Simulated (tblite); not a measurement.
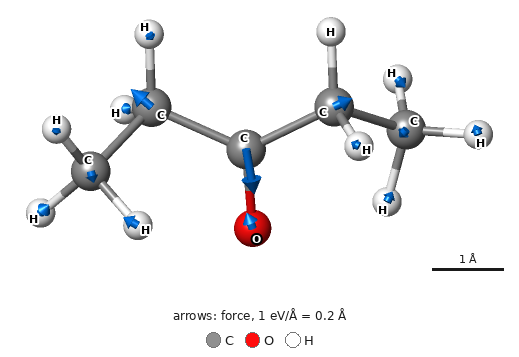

Starting geometry of C₅H₁₀O (charge +1, multiplicity 2) with the computed forces as blue arrows. The picture is a ball-and-stick view, seen at a tilt.

Computed with GFN2-xTB geometry optimisation, gas phase (tblite). 

Question: Is this structure relaxed? If not, where do the atoms go?

Answer: It isn't relaxed: the largest force vector, on a C atom, is 3.50 eV/Å. The final displacements have little in common with the starting forces (cosine between the two patterns 0.22). The atom that moves furthest after the best rigid fit is an H atom (0.91 Å). By element the largest moves are H 0.91 Å, C 0.36 Å, O 0.32 Å. Some distances before and after: C–C 1.473 → 1.540 Å, C–O 1.220 → 1.175 Å, C–H 1.130 → 1.090 Å, C–C 1.544 → 1.507 Å. Among the angles between lasting bonds that change: C–C–C 127.1° → 110.2°, C–C–O 116.0° → 125.2°, H–C–H 114.1° → 106.3°. Among other motions, groups turn about C–C by about 55°, C–C by about 25°, C–C by about 25°. The energy falls by 20.3 kcal/mol in 100 geometry steps.

Cost: the GFN2-xTB geometry optimisation behind this (16 atoms in its input) needed 0.51 s (wall time) on one thread of Arm Neoverse V1, with a peak memory of 0.18 GiB. The host was shared with other jobs, which can slow a run.
